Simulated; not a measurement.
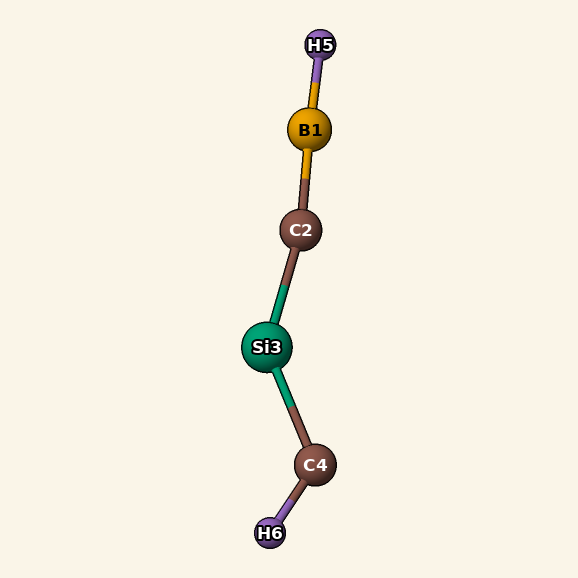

The atoms are numbered. The species has charge +1 and is a spin singlet. Computed geometry: PBE-D4/def2-SVP optimisation. No frequency run is at hand to confirm it as a minimum.

Which atoms are bonded, and how long are the bonds?

| bond | length (Å) |
| --- | --- |
| B1–C2 | 1.409 |
| B1–H5 | 1.193 |
| C2–Si3 | 1.694 |
| Si3–C4 | 1.770 |
| C4–H6 | 1.114 |

Cost: the run behind this (6 atoms in its input) took 11 s on 2 threads of Arm Neoverse V1. The host was shared, so the time is rough. The program was a development build.
